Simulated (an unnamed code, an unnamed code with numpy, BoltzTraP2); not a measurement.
# Band extrema and thermoelectric coefficients of LiScSe2 (invented, CuAu-ordered zincblende type), part 3 of 3

How do electrons and holes move in LiScSe2 (invented, CuAu-ordered zincblende type)? Find the band edges, their curvature and the transport coefficients against doping.

unnamed code; DFT PBE, scalar-relativistic, plane waves, PAW.

So far. Step 6 (Band mesh and path): The path shows an indirect gap of 2.38 eV (valence top at Z, conduction bottom between X and M). The least direct gap is 2.84 eV. Step 9 (Curvature at the band edges): The refined gap is 2.383 eV, 27 meV under the value on the ground-state mesh, which misses an extremum.

## (10) Boltzmann transport at constant relaxation time

The bands are interpolated by star functions and summed on a fine mesh. With rigid bands and one relaxation time τ, the Seebeck coefficient is free of τ and the conductivities scale with it.

This step: DFT PBE, scalar-relativistic, plane waves, PAW (unnamed code with numpy post-processing).

Numbers from this step:

| Item | Value |
| --- | --- |
| hole density-of-states mass at 300 K | 5.09 m_e, all valleys |
| electron density-of-states mass at 300 K | 4.61 m_e, all valleys; rough where light |
| gap used | 2.383 eV |

Rigid bands, constant relaxation time; rows that the mesh does not resolve are left out; y agrees with x. Transport, by row, the first 40 of 48 rows:

| T (K) | doping (cm^-3, + holes) | mu - E_VBM (eV) | S x (uV/K) | S z (uV/K) | sigma/tau x (1/(Ω m s)) | sigma/tau z (1/(Ω m s)) | kappa_e/tau x (W/(m K s)) | kappa_e/tau z (W/(m K s)) | S² sigma/tau x (W/(m K² s)) | S² sigma/tau z (W/(m K² s)) | R_H, B along z (cm³/C) | Lorenz number (1e-8 V²/K²) | conductivity mass (m_e) | minority/majority carriers | mean S with tau ~ 1/DOS (uV/K) |
| --- | --- | --- | --- | --- | --- | --- | --- | --- | --- | --- | --- | --- | --- | --- | --- |
| 300 | -1.00e21 | 2.46 | -125.2 | -77.9 | 1.27e19 | 1.03e19 | 8.38e13 | 5.21e13 | 1.99e11 | 6.24e10 | -0.00478 | 2.05 | 2.37 | 1.40e-42 | -79.2 |
| 300 | -3.00e20 | 2.4 | -211 | -171.9 | 3.41e18 | 3.57e18 | 2.18e13 | 1.55e13 | 1.52e11 | 1.05e11 | -0.0159 | 1.89 | 2.44 | 4.70e-41 | -169.8 |
| 300 | -1.00e20 | 2.363 | -298.8 | -265 | 1.12e18 | 1.23e18 | 6.93e12 | 5.03e12 | 9.97e10 | 8.64e10 | -0.0469 | 1.82 | 2.44 | 5.80e-40 | -259 |
| 300 | -3.00e19 | 2.329 | -399.9 | -368.3 | 3.34e17 | 3.74e17 | 2.05e12 | 1.49e12 | 5.34e10 | 5.07e10 | -0.156 | 1.79 | 2.43 | 7.10e-39 | -360.2 |
| 300 | -1.00e19 | 2.3 | -493.8 | -462.8 | 1.11e17 | 1.25e17 | 6.80e11 | 4.94e11 | 2.72e10 | 2.68e10 | -0.466 | 1.78 | 2.43 | 6.60e-38 | -454.1 |
| 300 | -3.00e18 | 2.269 | -597.3 | -566.5 | 3.34e16 | 3.75e16 | 2.04e11 | 1.48e11 | 1.19e10 | 1.20e10 | -1.55 | 1.77 | 2.43 | 7.40e-37 | -557.6 |
| 300 | -1.00e18 | 2.24 | -691.9 | -661.2 | 1.11e16 | 1.25e16 | 6.79e10 | 4.94e10 | 5.33e9 | 5.47e9 | -4.66 | 1.77 | 2.43 | 6.70e-36 | -652.2 |
| 300 | -1.00e17 | 2.181 | -890.3 | -859.6 | 1.11e15 | 1.25e15 | 6.78e9 | 4.94e9 | 8.83e8 | 9.25e8 | -46.6 | 1.77 | 2.43 | 6.70e-34 | -850.6 |
| 300 | 1.00e17 | 0.2059 | 924.1 | 888.6 | 1.17e15 | 8.22e14 | 7.90e9 | 3.80e9 | 1.00e9 | 6.49e8 | 63.5 | 2.06 | 2.67 | 6.70e-34 | 845 |
| 300 | 1.00e18 | 0.1464 | 725.7 | 690.2 | 1.17e16 | 8.22e15 | 7.90e10 | 3.80e10 | 6.18e9 | 3.91e9 | 6.35 | 2.06 | 2.67 | 6.70e-36 | 646.6 |
| 300 | 3.00e18 | 0.1179 | 631.1 | 595.6 | 3.52e16 | 2.46e16 | 2.37e11 | 1.14e11 | 1.40e10 | 8.74e9 | 2.11 | 2.06 | 2.67 | 7.40e-37 | 552 |
| 300 | 1.00e19 | 0.0866 | 527.7 | 492.1 | 1.17e17 | 8.20e16 | 7.91e11 | 3.80e11 | 3.27e10 | 1.99e10 | 0.633 | 2.06 | 2.67 | 6.60e-38 | 448.6 |
| 300 | 3.00e19 | 0.0576 | 433.8 | 398 | 3.52e17 | 2.45e17 | 2.38e12 | 1.14e12 | 6.63e10 | 3.88e10 | 0.21 | 2.07 | 2.67 | 7.20e-39 | 354.9 |
| 300 | 1.00e20 | 0.0245 | 333 | 296.3 | 1.18e18 | 8.07e17 | 7.97e12 | 3.78e12 | 1.31e11 | 7.09e10 | 0.0615 | 2.08 | 2.67 | 6.00e-40 | 254.5 |
| 300 | 3.00e20 | -0.0094 | 246.2 | 207.2 | 3.55e18 | 2.34e18 | 2.41e13 | 1.11e13 | 2.15e11 | 1.00e11 | 0.0193 | 2.1 | 2.69 | 5.40e-41 | 168.8 |
| 300 | 1.00e21 | -0.057 | 164.6 | 118.9 | 1.20e19 | 6.87e18 | 8.02e13 | 3.41e13 | 3.27e11 | 9.72e10 | 0.00475 | 2.09 | 2.73 | 2.60e-42 | 92.8 |
| 600 | -1.00e21 | 2.435 | -192.6 | -122.4 | 1.33e19 | 7.86e18 | 1.46e14 | 5.14e13 | 4.95e11 | 1.18e11 | -0.00451 | 1.65 | 2.45 | 3.40e-21 | -136.4 |
| 600 | -3.00e20 | 2.352 | -291.6 | -225.3 | 3.84e18 | 2.72e18 | 4.20e13 | 1.62e13 | 3.26e11 | 1.38e11 | -0.0153 | 1.61 | 2.44 | 5.70e-20 | -233.9 |
| 600 | -1.00e20 | 2.289 | -384.7 | -320 | 1.26e18 | 9.41e17 | 1.38e13 | 5.46e12 | 1.87e11 | 9.63e10 | -0.0461 | 1.59 | 2.44 | 5.80e-19 | -326.9 |
| 600 | -3.00e19 | 2.224 | -487.8 | -423.8 | 3.77e17 | 2.86e17 | 4.13e12 | 1.64e12 | 8.98e10 | 5.13e10 | -0.154 | 1.59 | 2.44 | 6.70e-18 | -430.1 |
| 600 | -1.00e19 | 2.167 | -582.3 | -518.4 | 1.26e17 | 9.56e16 | 1.37e12 | 5.47e11 | 4.26e10 | 2.57e10 | -0.462 | 1.58 | 2.44 | 6.10e-17 | -524.6 |
| 600 | -3.00e18 | 2.104 | -686 | -622.2 | 3.76e16 | 2.87e16 | 4.12e11 | 1.64e11 | 1.77e10 | 1.11e10 | -1.54 | 1.58 | 2.44 | 6.80e-16 | -628.3 |
| 600 | -1.00e18 | 2.048 | -780.7 | -716.9 | 1.26e16 | 9.58e15 | 1.37e11 | 5.47e10 | 7.65e9 | 4.92e9 | -4.62 | 1.58 | 2.44 | 6.10e-15 | -722.9 |
| 600 | -1.00e17 | 1.929 | -979.1 | -915.3 | 1.26e15 | 9.58e14 | 1.37e10 | 5.47e9 | 1.20e9 | 8.03e8 | -46.2 | 1.58 | 2.44 | 6.10e-13 | -921.3 |
| 600 | 1.00e17 | 0.4744 | 1019 | 972.5 | 1.18e15 | 5.74e14 | 1.06e10 | 4.68e9 | 1.23e9 | 5.43e8 | 42.8 | 1.47 | 2.88 | 6.10e-13 | 955.8 |
| 600 | 1.00e18 | 0.3554 | 820.2 | 774.1 | 1.18e16 | 5.74e15 | 1.06e11 | 4.68e10 | 7.95e9 | 3.44e9 | 4.28 | 1.47 | 2.88 | 6.10e-15 | 757.4 |
| 600 | 3.00e18 | 0.2985 | 725.6 | 679.4 | 3.55e16 | 1.72e16 | 3.19e11 | 1.40e11 | 1.87e10 | 7.95e9 | 1.42 | 1.47 | 2.88 | 6.80e-16 | 662.8 |
| 600 | 1.00e19 | 0.2362 | 621.9 | 575.8 | 1.18e17 | 5.74e16 | 1.06e12 | 4.68e11 | 4.57e10 | 1.90e10 | 0.427 | 1.47 | 2.88 | 6.10e-17 | 559.2 |
| 600 | 3.00e19 | 0.179 | 527.3 | 481.3 | 3.55e17 | 1.72e17 | 3.19e12 | 1.40e12 | 9.86e10 | 3.97e10 | 0.142 | 1.47 | 2.88 | 6.70e-18 | 464.9 |
| 600 | 1.00e20 | 0.1157 | 424 | 378.1 | 1.18e18 | 5.67e17 | 1.06e13 | 4.67e12 | 2.13e11 | 8.10e10 | 0.0421 | 1.47 | 2.88 | 5.90e-19 | 362.7 |
| 600 | 3.00e20 | 0.0558 | 330.6 | 285.2 | 3.55e18 | 1.66e18 | 3.14e13 | 1.39e13 | 3.88e11 | 1.35e11 | 0.0137 | 1.46 | 2.9 | 6.20e-20 | 272.3 |
| 600 | 1.00e21 | -0.0168 | 230.1 | 187.3 | 1.18e19 | 5.06e18 | 1.02e14 | 4.57e13 | 6.25e11 | 1.77e11 | 0.00376 | 1.45 | 2.95 | 4.60e-21 | 182.5 |
| 900 | -1.00e21 | 2.393 | -228.4 | -151.5 | 1.30e19 | 5.89e18 | 1.72e14 | 4.43e13 | 6.80e11 | 1.35e11 | -0.0043 | 1.35 | 2.65 | 7.50e-14 | -173.4 |
| 900 | -3.00e20 | 2.283 | -330.8 | -255.8 | 3.88e18 | 2.01e18 | 5.12e13 | 1.39e13 | 4.24e11 | 1.31e11 | -0.0146 | 1.32 | 2.6 | 1.00e-12 | -273.7 |
| 900 | -1.00e20 | 2.193 | -425.1 | -350.7 | 1.29e18 | 6.94e17 | 1.70e13 | 4.68e12 | 2.33e11 | 8.53e10 | -0.0439 | 1.32 | 2.59 | 9.90e-12 | -367.4 |
| 900 | -3.00e19 | 2.098 | -528.7 | -454.6 | 3.86e17 | 2.11e17 | 5.10e12 | 1.41e12 | 1.08e11 | 4.35e10 | -0.146 | 1.31 | 2.58 | 1.10e-10 | -470.8 |
| 900 | -1.00e19 | 2.013 | -623.3 | -549.3 | 1.28e17 | 7.05e16 | 1.70e12 | 4.71e11 | 4.99e10 | 2.13e10 | -0.44 | 1.31 | 2.58 | 1.00e-9 | -565.4 |
| 900 | -3.00e18 | 1.919 | -727 | -653 | 3.85e16 | 2.12e16 | 5.10e11 | 1.41e11 | 2.04e10 | 9.03e9 | -1.47 | 1.31 | 2.58 | 1.10e-8 | -669.1 |
| 900 | -1.00e18 | 1.834 | -821.7 | -747.7 | 1.28e16 | 7.06e15 | 1.70e11 | 4.71e10 | 8.67e9 | 3.95e9 | -4.4 | 1.31 | 2.58 | 1.00e-7 | -763.8 |
| 900 | -1.00e17 | 1.655 | -1020 | -946.1 | 1.28e15 | 7.06e14 | 1.71e10 | 4.75e9 | 1.34e9 | 6.32e8 | -44 | 1.32 | 2.58 | 1.00e-5 | -962.2 |

Mean of the diagonal. Table of Seebeck coefficient by p-type doping:

| p-type doping (cm^-3) | 300 K (μV/K) | 600 K (μV/K) | 900 K (μV/K) |
| --- | --- | --- | --- |
| 1.0e17 | 912 | 1003 | 1041 |
| 1.0e18 | 714 | 805 | 842 |
| 3.0e18 | 619 | 710 | 748 |
| 1.0e19 | 516 | 606 | 644 |
| 3.0e19 | 422 | 512 | 549 |
| 1.0e20 | 321 | 409 | 446 |
| 3.0e20 | 233 | 316 | 352 |
| 1.0e21 | 149 | 216 | 249 |

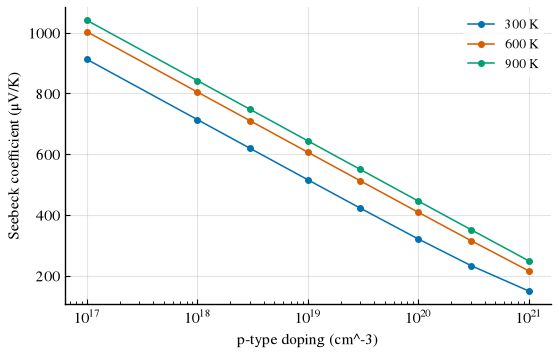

Seebeck coefficient against p-type doping.

The density of states has structure finer than the step of the table below, so its rows give means over 0.25 eV, whole bins alone (the curve runs from -1.5 to 3.88 eV). Peaks (eV: height): -0.940: 16.6, -0.560: 7.62, -0.160: 7.60, 2.840: 11.2, 3.120: 8.92, 3.340: 12.1.

The density of states by energy, zero at the valence-band maximum; means over each step:

| energy (eV) | density of states (states/eV/cell) |
| --- | --- |
| -1.25 | 4.42 |
| -1.00 | 9.86 |
| -0.75 | 5.34 |
| -0.50 | 5.86 |
| -0.25 | 5.07 |
| 0.00 | 1.22 |
| 0.25 | 0 |
| 0.50 | 0 |
| 0.75 | 0 |
| 1.00 | 0 |
| 1.25 | 0 |
| 1.50 | 0 |
| 1.75 | 0 |
| 2.00 | 0 |
| 2.25 | 0.00306 |
| 2.50 | 2.08 |
| 2.75 | 5.49 |
| 3.00 | 4.55 |
| 3.25 | 7.63 |
| 3.50 | 4.59 |
| 3.75 | 3.80 |

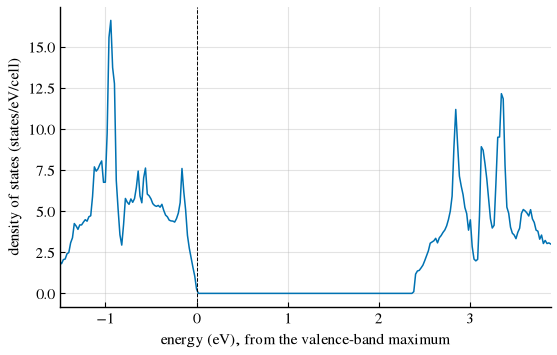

Density of states against energy.

Settings: bands on 14×14×10 points, 1385 star functions (5 a point), sums on 81×81×55; no shift of the gap.

The thermal density-of-states mass of electrons, 4.6 mₑ, differs from 4.1 mₑ from the curvature and the valley count: higher valleys or non-parabolic bands add states within kT.

## (11) BoltzTraP2

BoltzTraP2 reads the same dense bands, as an independent check.

This step: DFT PBE, scalar-relativistic, plane waves, PAW; rigid bands, constant relaxation time (BoltzTraP2 26.3.1).

Launch:

```console
$ btp2 -vv -n 2 interpolate -m 5 -e -0.11 -E 0.11 boltztrap.boltztrap
$ btp2 -vv -n 2 integrate interpolation.bt2 250:800:250
```

Numbers of over 12 decimals in the logs are rounded to 6 here.

Log:

```text
[... loader messages cut ...]
INFO    │ successfully loaded a VASP calculation
INFO    │ Fermi energy: 0.187932
INFO    │ Number of independent second-order linear response tensors: 2
INFO    │ Nvalence (before BANDANA) = 46.0
INFO    │ BANDANA output
INFO    │ 17 0.052815 0.081217 True
INFO    │ 18 0.067163 0.105651 True
INFO    │ 19 0.086616 0.110624 True
INFO    │ 20 0.101205 0.119803 True
INFO    │ 21 0.113157 0.144007 True
INFO    │ 22 0.113157 0.144007 True
INFO    │ 23 0.231857 0.255905 True
INFO    │ 24 0.233059 0.269584 True
INFO    │ 25 0.262023 0.287575 True
INFO    │ 26 0.264928 0.315476 True
INFO    │ 27 0.272357 0.323700 True
INFO    │ Nvalence (after BANDANA chops off low and high lying bands) = 12.0
INFO    │ there are 216 irreducible k points in the input
INFO    │ 1080 irreducible k points have been requested
INFO    │ 16 unique rotations
INFO    │ 17280 total k points in the sphere
INFO    │ 1309 irreducible k points have been generated
INFO    │ the interpolation took 0.147 s
INFO    │ about to save the results to <dir>
INFO    │ saving the results took 0.0625 s
INFO    │ successfully loaded a BT2 calculation
INFO    │ Fermi energy: 0.187932
INFO    │ sucessfully loaded interpolation.bt2
INFO    │ rebuilding the bands took 0.304 s
INFO    │ computing the DOS took 0.177 s
INFO    │ smoothing the DOS took 0.000585 s
INFO    │ Temperatures: [250. 500. 750.]
INFO    │ Fermi level from DFT: 0.187932
INFO    │ Refined Fermi level: 0.187910
INFO    │ Intrinsic chemical potential for each T: [0.18790972 0.18790972 0.18790972]
INFO    │ Chemical potentials: [0.07485034 0.07524566 0.07564097 0.07603628 0.07643159 0.07682691
INFO    │  ...
INFO    │ computing the FD moments took 0.142 s
INFO    │ trace output file: interpolation.trace
INFO    │ conductivity/seebeck output file: interpolation.condtens
INFO    │ Hall coefficient output file: interpolation.halltens
INFO    │ JSON output file: interpolation.btj
```

It took 3.7 s on 2 threads of Arm Neoverse V2, shared host; peak memory 0.6 GiB.

Resolved: 1.6 or more steps of the interpolation mesh to the thermal or Fermi wavevector, and some 400 points in the thermal shell; interpolated between the rows of .condtens and .halltens to the stated doping; y agrees with x. Transport, by row:

| T (K) | doping (cm^-3, + holes) | mu - E_VBM (eV) | S x (uV/K) | S z (uV/K) | sigma/tau x (1/(Ω m s)) | sigma/tau z (1/(Ω m s)) | kappa_e/tau x (W/(m K s)) | kappa_e/tau z (W/(m K s)) | R_H xyz, B along z (cm³/C) | resolved by the mesh |
| --- | --- | --- | --- | --- | --- | --- | --- | --- | --- | --- |
| 250 | -1.00e21 | 2.462 | -107.8 | -67.6 | 1.25e19 | 1.06e19 | 7.04e13 | 4.84e13 | -0.00484 | yes |
| 250 | -3.00e20 | 2.404 | -188.1 | -156.7 | 3.27e18 | 3.65e18 | 1.78e13 | 1.45e13 | -0.016 | yes |
| 250 | -1.00e20 | 2.372 | -272.9 | -247.4 | 1.08e18 | 1.27e18 | 5.62e12 | 4.67e12 | -0.0466 | yes |
| 250 | -3.00e19 | 2.343 | -372.8 | -349.7 | 3.26e17 | 3.87e17 | 1.65e12 | 1.38e12 | -0.154 | yes |
| 250 | -1.00e19 | 2.319 | -466.4 | -443.9 | 1.09e17 | 1.30e17 | 5.47e11 | 4.60e11 | -0.461 | yes |
| 250 | -1.00e18 | 2.269 | -664.2 | -642.1 | 1.09e16 | 1.30e16 | 5.43e10 | 4.58e10 | -4.61 | yes |
| 250 | 1.00e18 | 0.1157 | 690.9 | 665.9 | 1.18e16 | 8.67e15 | 6.61e10 | 3.57e10 | 7.08 | yes |
| 250 | 1.00e19 | 0.0657 | 493 | 467.9 | 1.18e17 | 8.66e16 | 6.65e11 | 3.58e11 | 0.706 | yes |
| 250 | 3.00e19 | 0.0414 | 399.5 | 374.1 | 3.53e17 | 2.59e17 | 2.00e12 | 1.07e12 | 0.234 | yes |
| 250 | 1.00e20 | 0.013 | 299.7 | 273.3 | 1.18e18 | 8.51e17 | 6.77e12 | 3.58e12 | 0.0685 | yes |
| 250 | 3.00e20 | -0.0171 | 216.1 | 186.5 | 3.53e18 | 2.45e18 | 2.09e13 | 1.06e13 | 0.0214 | yes |
| 250 | 1.00e21 | -0.0618 | 143.9 | 104.6 | 1.19e19 | 7.19e18 | 7.09e13 | 3.24e13 | 0.0051 | yes |
| 500 | -1.00e21 | 2.445 | -175.1 | -110.1 | 1.32e19 | 8.62e18 | 1.29e14 | 5.36e13 | -0.00464 | yes |
| 500 | -3.00e20 | 2.37 | -271.2 | -211.5 | 3.72e18 | 2.99e18 | 3.65e13 | 1.69e13 | -0.0157 | yes |
| 500 | -1.00e20 | 2.316 | -363.2 | -305.7 | 1.22e18 | 1.03e18 | 1.19e13 | 5.66e12 | -0.0473 | yes |
| 500 | -3.00e19 | 2.262 | -466 | -409.3 | 3.64e17 | 3.14e17 | 3.55e12 | 1.70e12 | -0.158 | yes |
| 500 | -1.00e19 | 2.214 | -560.3 | -503.9 | 1.21e17 | 1.05e17 | 1.18e12 | 5.66e11 | -0.473 | yes |
| 500 | -1.00e18 | 2.114 | -758.5 | -702.3 | 1.21e16 | 1.05e16 | 1.18e11 | 5.66e10 | -4.73 | yes |
| 500 | 1.00e18 | 0.2826 | 800.2 | 751.6 | 1.19e16 | 6.38e15 | 1.04e11 | 4.29e10 | 4.73 | yes |
| 500 | 1.00e19 | 0.1832 | 601.9 | 553.4 | 1.19e17 | 6.38e16 | 1.05e12 | 4.32e11 | 0.472 | yes |
| 500 | 3.00e19 | 0.1355 | 507.5 | 459 | 3.57e17 | 1.91e17 | 3.13e12 | 1.30e12 | 0.157 | yes |
| 500 | 1.00e20 | 0.0823 | 404.8 | 356.1 | 1.19e18 | 6.29e17 | 1.04e13 | 4.30e12 | 0.0463 | yes |
| 500 | 3.00e20 | 0.0314 | 312.7 | 263.8 | 3.58e18 | 1.83e18 | 3.08e13 | 1.28e13 | 0.0148 | yes |
| 500 | 1.00e21 | -0.032 | 215.8 | 167.5 | 1.20e19 | 5.51e18 | 9.85e13 | 4.10e13 | 0.00393 | yes |
| 750 | -1.00e21 | 2.416 | -213 | -137.8 | 1.33e19 | 6.79e18 | 1.63e14 | 4.77e13 | -0.00442 | yes |
| 750 | -3.00e20 | 2.319 | -314.1 | -241.7 | 3.89e18 | 2.33e18 | 4.81e13 | 1.51e13 | -0.015 | yes |
| 750 | -1.00e20 | 2.243 | -407.9 | -336.5 | 1.28e18 | 8.07e17 | 1.59e13 | 5.10e12 | -0.0452 | yes |
| 750 | -3.00e19 | 2.163 | -511.4 | -440.3 | 3.84e17 | 2.45e17 | 4.77e12 | 1.54e12 | -0.151 | yes |
| 750 | -1.00e19 | 2.092 | -605.9 | -534.9 | 1.28e17 | 8.21e16 | 1.59e12 | 5.12e11 | -0.453 | yes |
| 750 | -1.00e18 | 1.943 | -804.3 | -733.4 | 1.28e16 | 8.22e15 | 1.58e11 | 5.12e10 | -4.53 | yes |
| 750 | 1.00e18 | 0.4686 | 838.5 | 802.5 | 1.15e16 | 5.00e15 | 1.07e11 | 5.33e10 | 3.97 | yes |
| 750 | 1.00e19 | 0.3197 | 640.1 | 604.2 | 1.15e17 | 5.00e16 | 1.07e12 | 5.34e11 | 0.396 | yes |
| 750 | 3.00e19 | 0.2484 | 545.5 | 509.7 | 3.45e17 | 1.50e17 | 3.22e12 | 1.60e12 | 0.132 | yes |
| 750 | 1.00e20 | 0.1696 | 441.9 | 406.4 | 1.15e18 | 4.95e17 | 1.07e13 | 5.34e12 | 0.0393 | yes |
| 750 | 3.00e20 | 0.0959 | 347.7 | 313.1 | 3.44e18 | 1.46e18 | 3.19e13 | 1.60e13 | 0.0129 | yes |
| 750 | 1.00e21 | 0.0087 | 244.9 | 214.2 | 1.14e19 | 4.53e18 | 1.04e14 | 5.31e13 | 0.00365 | yes |

## (12) Outcome

```yaml
gap: 2.383 eV, indirect
valence_band_maximum: Z
conduction_band_minimum: k = (0.39, -0.5, 0)
electron_masses_m: 0.991, 1.75, 2.51
electron_valleys: 4
hole_masses_along_100_from_the_top_branch_down_m: 8.26, 0.686
hole_masses_along_001_from_the_top_branch_down_m: 2.71, 2.71
seebeck_coefficient_at_300_k_n_type_1e19_cm_minus3_x_y_z: -494, -494, -463 µV/K
seebeck_coefficient_at_300_k_p_type_1e19_cm_minus3_x_y_z: 528, 528, 492 µV/K
```

In words: LiScSe2 (invented, CuAu-ordered zincblende type) has an indirect gap of 2.38 eV at this level, from Z to k = (0.39, -0.5, 0), with conductivity masses of 1.5 mₑ (from the curvature) for electrons and 2.7 mₑ (thermal average) for holes. The thermal electron mass at 300 K is 2.4 mₑ, far from the curvature value, so the band is not a simple parabola over kT or further valleys take part. The conduction valley is anisotropic: its heaviest mass is 2.5 times its lightest. The valence top is 2-fold degenerate, so holes have several branches whose masses depend on direction. At 1e20 cm⁻³ and 300 K the power factor over τ is larger for holes, by a factor of 1.2; equal relaxation times are assumed, which favours heavy bands. Between 1e17 and 1e18 cm⁻³ the Seebeck coefficient of holes falls by 198 µV/K, the (k/e) ln 10 = 198 µV/K a decade of a non-degenerate gas. Semilocal functionals usually give gaps that are too small, and light masses that are too light along with them. Spin–orbit coupling is left out, which can shift and split bands of the heavier elements. The structure was built on a prototype and is not known to exist; its stability against other structures was not tested.

[Launcher and loader lines and one remark on files are left out of these logs.]

[Logs are printed without paths, hosts, clocks, repeated set-up lines and the standing remarks that a program may print on its own settings, such as how far it seeks lower states.]

[Hosts, paths, dates, database ids (printed as entryN), source tags and the programs' standing remarks are cut or masked in the printed files.]
